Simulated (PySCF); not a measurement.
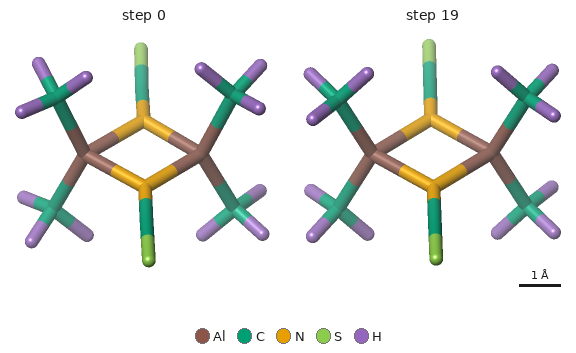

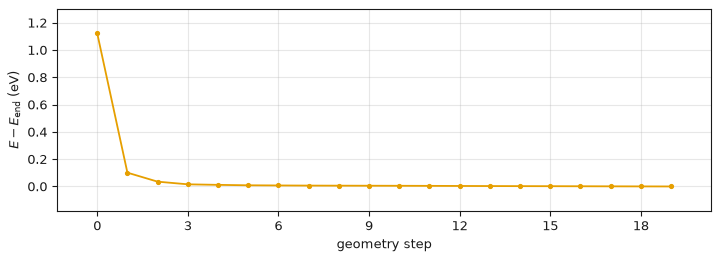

First and last geometry of a relaxation of C6H12Al2N2S2, with the history of the run. Style: stick. Shown from a free direction.

The start comes from GFN2-xTB. Its atoms were then displaced at random by about 0.03 Å.

All numbers below come from PySCF, PBE0-D3(BJ)/def2-SVP geometry optimisation, gas phase. 

Question: Read the history and describe the run.

Answer: It converged. The energy falls by 1.123 eV in 19 geometry steps. An H atom moves most after the best rigid fit: 0.48 Å. Largest moves by element: H 0.48 Å, C 0.21 Å, N 0.11 Å, Al 0.10 Å, S 0.09 Å. Near-neighbour distances that change, for instance: C–H 1.206 → 1.102 Å, Al–N 1.893 → 1.991 Å, C–N 1.296 → 1.215 Å, Al–C 2.028 → 1.950 Å. Bond angles that change, for instance: Al–C–H 120.7° → 111.4°, Al–C–H 120.3° → 111.5°, H–C–H 99.9° → 107.4°. The run took 5.5 min on 2 threads of Intel(R) Xeon(R) 6975P-C, with other jobs on the host.

```json
{"step": "0", "E − E(0), eV": "0.0000"}
{"step": "1", "E − E(0), eV": "-1.0220"}
{"step": "2", "E − E(0), eV": "-1.0880"}
{"step": "3", "E − E(0), eV": "-1.1075"}
{"step": "4", "E − E(0), eV": "-1.1114"}
{"step": "5", "E − E(0), eV": "-1.1146"}
{"step": "6", "E − E(0), eV": "-1.1158"}
{"step": "7", "E − E(0), eV": "-1.1168"}
{"step": "8", "E − E(0), eV": "-1.1174"}
{"step": "9", "E − E(0), eV": "-1.1178"}
{"step": "10", "E − E(0), eV": "-1.1182"}
{"step": "11", "E − E(0), eV": "-1.1188"}
{"step": "12", "E − E(0), eV": "-1.1195"}
{"step": "13", "E − E(0), eV": "-1.1202"}
{"step": "14", "E − E(0), eV": "-1.1207"}
{"step": "15", "E − E(0), eV": "-1.1212"}
{"step": "16", "E − E(0), eV": "-1.1217"}
{"step": "17", "E − E(0), eV": "-1.1223"}
{"step": "18", "E − E(0), eV": "-1.1228"}
{"step": "19", "E − E(0), eV": "-1.1232"}
```
